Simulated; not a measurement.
**LiBe: what a guessed cell relaxes into**

The task: take a trial cell of LiBe to zero force and stress.

Method: DFT PBE, scalar-relativistic, plane waves, PAW.

### Step 1. Starting point

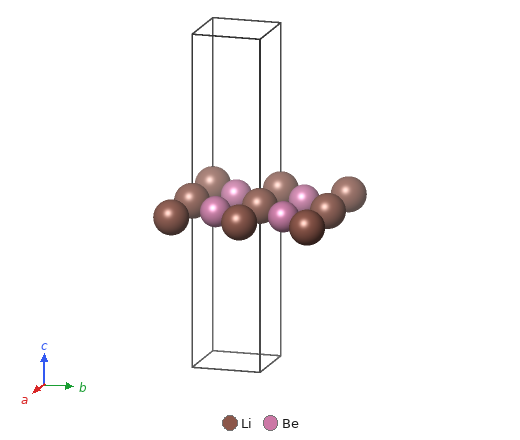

Start, viewed slightly off an axis; lithium brown, beryllium pink. 2×2×1 cells are drawn. Atoms on the faces are drawn again on the opposite ones.

Structure file:

```cif
data_structure
_symmetry_space_group_name_H-M 'P 1'
_symmetry_Int_Tables_number 1
_cell_length_a 2.8953
_cell_length_b 2.8953
_cell_length_c 14.0000
_cell_angle_alpha 90.000
_cell_angle_beta 90.000
_cell_angle_gamma 90.000
_cell_volume 117.36
loop_
_atom_site_label
_atom_site_type_symbol
_atom_site_fract_x
_atom_site_fract_y
_atom_site_fract_z
_atom_site_occupancy
Li1 Li 0.00000 0.00000 0.50000 1
Be1 Be 0.50000 0.50000 0.50000 1
```

Recipe of the guess: random sheet by layer group and Wyckoff sites. Its size is a rough estimate.

It is a sheet, periodic along a and b, with vacuum along c; volumes and pressures of the box carry no meaning, and space groups named for it are those of the box.

### Step 2. Probe: one point on a coarse mesh

Contents of input.yaml:

```yaml
crystal:
  lattice:
    - [2.895284, 0.0, 0.0]
    - [0.0, 2.895284, 0.0]
    - [0.0, 0.0, 14.0]
  atoms:
    - { symbol: Li, position: [0.0, 0.0, 0.5] }
    - { symbol: Be, position: [0.5, 0.5, 0.5] }
  periodic: [true, true, false]
basis:
  ecutwfc: 420
kpoints:
  mp_grid: { grid: [6, 6, 1] }
hamiltonian:
  xc: pbe
scf:
  occupations: { method: gaussian, width: 0.1 }
  lower_state_search: "off"
output:
  forces: true
  stress: true
  eigenvalues: true
```

Run with:

```console
dft run input.yaml --threads 1 --pin off --max-ram 2048MiB --backend cpu --events-out ev --progress --plain --runs-dir out
```

What it wrote (excerpt; [...] marks lines left out):

```text
[...]
SCF converged after 7 iterations
Free energy (F): -294.368374 eV
[...]
E sigma→0 (E₀):  -294.363630 eV
Entropy (-TS):   -0.009487 eV (-4.743 meV/atom)
Fermi energy:    -4.591845 eV
[...]
--- Forces (eV/Å), atoms counted from 1 ---
  atom   1  Li     0.00000000     0.00000000     0.00000000
  atom   2  Be     0.00000000     0.00000000     0.00000000
[...]
--- 2D stress c σ (N/m, compression-positive) ---
        6.910333       0.000000       0.000000
        0.000000       6.910333       0.000000
        0.000000       0.000000       0.000000
  P = ½ c Tr σ = 6.9103 N/m
--- Band table (eV; the first three rows and the last of 10) ---
  k-point 0: bands = ["-49.7945", "-9.0587", "-5.5173", "-0.7405 (-0.7424°)", "-0.1756 (-0.2038°)", "0.5946", "0.9087"]
[...]
  ° read free of the cell's end (the report's vacuum.weakly_bound_levels)
```

It took 1.3 s on 1 thread of Intel Xeon Platinum 8488C (Sapphire Rapids), shared host; peak memory 0.4 GiB.

Read-out: largest force 0.00 eV/Å, gap on this mesh none (metal). A guess like this is first relaxed loosely on the coarse mesh.

(Continued in part 2 of 3.)
